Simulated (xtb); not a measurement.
Geometry relaxation of B6H6S (charge −2) (part 1 of 4)

The run: geometry relaxation of B6H6S, charge −2. Method and program: GFN1-xTB (xtb 6.7.1).

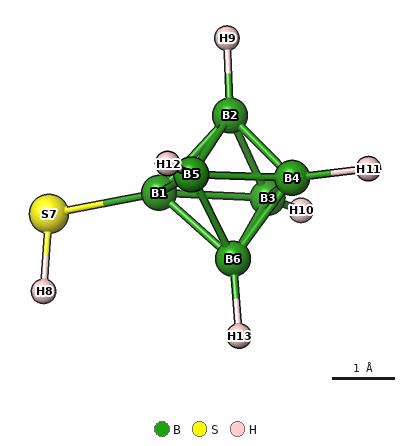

The structure as given in the input (ball-and-stick view, seen at a tilt; atoms are numbered from 1 in the order of the input). Bond lengths as drawn: B–B 1.60 to 1.87 Å, B–H 1.20 to 1.38 Å, B–S 2.04 Å and H–S 1.33 Å.

**The input (geo.gen)**
```
13 C
 B S H
   1  1      0.08595700      0.79050200     -0.54062100
   2  1     -1.29861600      0.21737600      0.29274200
   3  1      0.06637300      0.36187400      1.27794500
   4  1     -0.50622100     -1.08565700      0.76712100
   5  1     -0.47205600     -0.71967900     -0.93964400
   6  1      0.92122700     -0.59191400      0.11872500
   7  2      0.73671100      2.45291100     -1.53400400
   8  3      1.92651200      1.93669600     -1.81431600
   9  3     -2.49876900      0.63812500      0.34827100
  10  3      0.35275000      0.91137700      2.30299100
  11  3     -0.86316000     -2.20893400      1.48474300
  12  3     -0.76494600     -1.45542200     -1.89494100
  13  3      2.09372400     -1.16967600      0.01596900
```

**File xcontrol**
```
$opt
   maxdispl=0.3
$scc
   maxiterations=100
$fix
   atoms: 7,8
$end
```

Machine: 1 thread of Arm Neoverse N1, 60 GiB of memory available, shared host.

Run as:
```bash
xtb --gfn 1 --cycles 100 -I xcontrol -o loose -c -2 -- geo.gen > geo.out
```

**The program's output**
```
* xtb version 6.7.1
   ID    Z sym.   atoms
    1    5 B      1-6
    2   16 S      7
    3    1 H      8-13

           -------------------------------------------------
          |                Calculation Setup                |
           -------------------------------------------------

          program call               : xtb --gfn 1 --cycles 100 -I xcontrol -o loose -c -2 -- geo.gen
          coordinate file            : geo.gen
          omp threads                :                     1

           -------------------------------------------------
          |                 G F N 1 - x T B                 |
           -------------------------------------------------

      * Hamiltonian:
        H0-scaling (s, p, d)           1.850000    2.250000    2.000000
        zeta-weighting                 0.000000
      * Dispersion:
        s8                             2.400000
        a1                             0.630000
        a2                             5.000000
        s9                             0.000000
      * Repulsion:
        kExp                           1.500000
        rExp                           1.000000
      * Coulomb:
        alpha                          2.000000
        third order                    atomic
        anisotropic                    false
      * Halogen bond correction:
        rad-scale                      1.300000
        damping                        0.440000

          ...................................................
          :                      SETUP                      :
          :.................................................:
          :  # basis functions                  46          :
          :  # atomic orbitals                  45          :
          :  # shells                           27          :
          :  # electrons                        32          :
          :  # halogen bonds                     0          :
          :  max. iterations                   100          :
          :  Hamiltonian                  GFN1-xTB          :
          :  restarted?                      false          :
          :  GBSA solvation                  false          :
          :  PC potential                    false          :
          :  electronic temp.          300.0000000     K    :
          :  accuracy                    1.0000000          :
          :  -> integral cutoff          0.2500000E+02      :
          :  -> integral neglect         0.1000000E-07      :
          :  -> SCF convergence          0.1000000E-05 Eh   :
          :  -> wf. convergence          0.2000000E-04 e    :
          :  Broyden damping             0.4000000          :
          :  net charge                         -2          :
          :  unpaired electrons                  0          :
          ...................................................

 iter      E             dE          RMSdq      gap      omega  full diag
   1    -15.7111292 -0.157111E+02  0.113E+01    5.30       0.0  T
   2    -15.7729924 -0.618632E-01  0.668E+00    5.32       1.0  T
   3    -15.7751211 -0.212873E-02  0.829E-01    5.27       1.0  T
   4    -15.7771162 -0.199505E-02  0.146E-01    5.21       1.0  T
   5    -15.7772045 -0.883261E-04  0.238E-02    5.23       1.2  T
   6    -15.7772066 -0.205937E-05  0.502E-03    5.24       5.5  T
   7    -15.7772066 -0.569949E-07  0.727E-04    5.24      38.1  T
   8    -15.7772066 -0.179558E-08  0.971E-05    5.24     285.6  T
   9    -15.7772066 -0.295497E-10  0.392E-05    5.24     707.0  T

   *** convergence criteria satisfied after 9 iterations ***

         #    Occupation            Energy/Eh            Energy/eV
      -------------------------------------------------------------
         1        2.0000           -0.4791372             -13.0380
       ...           ...                  ...                  ...
        10        2.0000           -0.0639237              -1.7395
        11        2.0000           -0.0523443              -1.4244
        12        2.0000           -0.0424679              -1.1556
        13        2.0000           -0.0419791              -1.1423
        14        2.0000           -0.0065772              -0.1790
        15        2.0000            0.0049491               0.1347
        16        2.0000            0.0092036               0.2504 (HOMO)
        17                          0.2018867               5.4936 (LUMO)
        18                          0.2040171               5.5516
        19                          0.2383200               6.4850
        20                          0.2528994               6.8817
        21                          0.2851323               7.7588
       ...                                ...                  ...
        45                          1.2526571              34.0865
      -------------------------------------------------------------
                  HL-Gap            0.1926831 Eh            5.2432 eV
             Fermi-level            0.1055452 Eh            2.8720 eV

 SCC (total)                   0 d,  0 h,  0 min,  0.016 sec
 SCC setup                      ...        0 min,  0.000 sec (  0.727%)
 Dispersion                     ...        0 min,  0.000 sec (  0.394%)
 classical contributions        ...        0 min,  0.000 sec (  0.098%)
 integral evaluation            ...        0 min,  0.004 sec ( 22.612%)
 iterations                     ...        0 min,  0.005 sec ( 27.832%)
 molecular gradient             ...        0 min,  0.008 sec ( 46.975%)
 printout                       ...        0 min,  0.000 sec (  1.276%)

         :::::::::::::::::::::::::::::::::::::::::::::::::::::
         ::                     SUMMARY                     ::
         :::::::::::::::::::::::::::::::::::::::::::::::::::::
         :: total energy             -15.598209798246 Eh    ::
         :: gradient norm              0.187874170974 Eh/a0 ::
         :: HOMO-LUMO gap              5.243174193985 eV    ::
         ::.................................................::
         :: SCC energy               -15.777206622846 Eh    ::
         :: -> electrostatic           0.385934258806 Eh    ::
         :: repulsion energy           0.184767187654 Eh    ::
         :: dispersion energy         -0.005770363054 Eh    ::
         :: halogen bond corr.         0.000000000000 Eh    ::
         :: add. restraining           0.000000000000 Eh    ::
         :: total charge              -2.000000000000 e     ::
         :::::::::::::::::::::::::::::::::::::::::::::::::::::

      -----------------------------------------------------------
     |                   =====================                   |
     |                        A N C O P T                        |
     |                   =====================                   |
     |               Approximate Normal Coordinate               |
     |                Rational Function Optimizer                |
      -----------------------------------------------------------

          ...................................................
          :                      SETUP                      :
          :.................................................:
          :   optimization level             loose          :
          :   max. optcycles                   100          :
          :   ANC micro-cycles                  20          :
          :   degrees of freedom                30          :
          :.................................................:
          :   RF solver                   davidson          :
          :   write xtbopt.log                true          :
          :   linear?                        false          :
          :   energy convergence         0.5000000E-04 Eh   :
          :   grad. convergence          0.4000000E-02 Eh/α :
          :   maximum RF displ.          0.3000000          :
          :   Hlow (freq-cutoff)         0.1000000E-01      :
          :   Hmax (freq-cutoff)         5.0000000          :
          :   S6 in model hess.         20.0000000          :
          ...................................................

generating ANC from exact Hessian ...
Using Lindh-Hessian (1995)
 Shifting diagonal of input Hessian by    8.9173686130299048E-003
 Lowest  eigenvalues of input Hessian
   -0.000000   -0.000000    0.000000    0.000000    0.000000    0.000000
    0.000000    0.000000    0.000000    0.010000    0.010417    0.016945
    0.021754    0.022497    0.024565    0.025835    0.028088    0.033409
 Highest eigenvalues
    0.597233    0.739473    0.889762    0.984231    1.048408    1.230099

........................................................................
.............................. CYCLE    1 ..............................
........................................................................

 iter      E             dE          RMSdq      gap      omega  full diag
   1    -15.7772066 -0.157772E+02  0.581E-06    5.24       0.0  T
   2    -15.7772066 -0.165201E-12  0.261E-06    5.24   10612.8  T
   3    -15.7772066 -0.248690E-13  0.120E-06    5.24   23075.5  T
     SCC iter.                  ...        0 min,  0.002 sec
     gradient                   ...        0 min,  0.008 sec
 * total energy  :   -15.5982098 Eh     change       -0.5980993E-11 Eh
   gradient norm :     0.1861791 Eh/α   predicted     0.0000000E+00 (-100.00%)
   displ. norm   :     0.2681022 α      lambda       -0.3567377E-01
   maximum displ.:     0.1297820 α      in ANC's #3, #30, #16, ...

........................................................................
.............................. CYCLE    2 ..............................
........................................................................

 iter      E             dE          RMSdq      gap      omega  full diag
   1    -15.7831850 -0.157832E+02  0.264E-01    5.35       0.0  T
   2    -15.7835948 -0.409795E-03  0.894E-02    5.26       1.0  T
   3    -15.7836261 -0.312221E-04  0.214E-02    5.24       1.3  T
   4    -15.7836264 -0.295502E-06  0.709E-03    5.25       3.9  T
   5    -15.7836264 -0.119605E-07  0.102E-03    5.25      27.2  T
   6    -15.7836264 -0.190606E-08  0.344E-04    5.25      80.5  T
   7    -15.7836264 -0.551150E-10  0.303E-05    5.25     914.8  T
   8    -15.7836264 -0.976996E-12  0.107E-05    5.25    2597.2  T
     SCC iter.                  ...        0 min,  0.004 sec
     gradient                   ...        0 min,  0.008 sec
 * total energy  :   -15.6239686 Eh     change       -0.2575882E-01 Eh
   gradient norm :     0.0797421 Eh/α   predicted    -0.1911898E-01 ( -25.78%)
   displ. norm   :     0.2905930 α      lambda       -0.1327992E-01
   maximum displ.:     0.2252081 α      in ANC's #3, #30, #16, ...

........................................................................
.............................. CYCLE    3 ..............................
........................................................................

 iter      E             dE          RMSdq      gap      omega  full diag
   1    -15.7874407 -0.157874E+02  0.200E-01    5.24       0.0  T
   2    -15.7876402 -0.199516E-03  0.766E-02    5.16       1.0  T
   3    -15.7876586 -0.184434E-04  0.214E-02    5.14       1.3  T
   4    -15.7876588 -0.193223E-06  0.538E-03    5.14       5.2  T
   5    -15.7876589 -0.164129E-07  0.946E-04    5.14      29.3  T
   6    -15.7876589 -0.790058E-09  0.331E-04    5.14      83.9  T
   7    -15.7876589 -0.398561E-10  0.308E-05    5.14     901.9  T
   8    -15.7876589 -0.180833E-11  0.111E-05    5.14    2492.8  T
     SCC iter.                  ...        0 min,  0.004 sec
     gradient                   ...        0 min,  0.008 sec
 * total energy  :   -15.6309567 Eh     change       -0.6988126E-02 Eh
   gradient norm :     0.0176231 Eh/α   predicted    -0.7200661E-02 (   3.04%)
   displ. norm   :     0.2637793 α      lambda       -0.2121358E-02
   maximum displ.:     0.2512091 α      in ANC's #3, #16, #15, ...

........................................................................
.............................. CYCLE    4 ..............................
........................................................................

 iter      E             dE          RMSdq      gap      omega  full diag
   1    -15.7854862 -0.157855E+02  0.532E-02    5.16       0.0  T
   2    -15.7855289 -0.427729E-04  0.338E-02    5.11       1.0  T
   3    -15.7855298 -0.862927E-06  0.195E-02    5.11       1.4  T
   4    -15.7855300 -0.166949E-06  0.341E-03    5.10       8.1  T
   5    -15.7855300 -0.782055E-08  0.647E-04    5.10      42.9  T
   6    -15.7855300 -0.680044E-09  0.903E-05    5.10     307.2  T
   7    -15.7855300 -0.903988E-11  0.110E-05    5.10    2532.6  T
     SCC iter.                  ...        0 min,  0.003 sec
     gradient                   ...        0 min,  0.008 sec
 * total energy  :   -15.6324376 Eh     change       -0.1480909E-02 Eh
   gradient norm :     0.0086759 Eh/α   predicted    -0.1134482E-02 ( -23.39%)
   displ. norm   :     0.2794317 α      lambda       -0.1016724E-02
   maximum displ.:     0.2684975 α      in ANC's #3, #4, #10, ...

........................................................................
.............................. CYCLE    5 ..............................
........................................................................

 iter      E             dE          RMSdq      gap      omega  full diag
   1    -15.7861700 -0.157862E+02  0.477E-02    5.10       0.0  T
   2    -15.7862067 -0.366875E-04  0.253E-02    5.06       1.1  T
   3    -15.7862072 -0.586457E-06  0.150E-02    5.05       1.8  T
   4    -15.7862073 -0.904565E-07  0.283E-03    5.05       9.8  T
   5    -15.7862073 -0.607562E-08  0.407E-04    5.05      68.2  T
   6    -15.7862073 -0.588910E-09  0.322E-05    5.05     860.6  T
   7    -15.7862073 -0.311928E-11  0.712E-06    5.05    3892.9  T
     SCC iter.                  ...        0 min,  0.003 sec
     gradient                   ...        0 min,  0.008 sec
 * total energy  :   -15.6330525 Eh     change       -0.6148816E-03 Eh
   gradient norm :     0.0062097 Eh/α   predicted    -0.5480577E-03 ( -10.87%)
   displ. norm   :     0.0927147 α      lambda       -0.1628419E-03
   maximum displ.:     0.0812999 α      in ANC's #3, #1, #10, ...

........................................................................
.............................. CYCLE    6 ..............................
........................................................................
```

Cost: the xtb run behind this (13 atoms in its input) needed 0.22 s on one thread of Arm Neoverse N1. The machine was shared with other jobs.
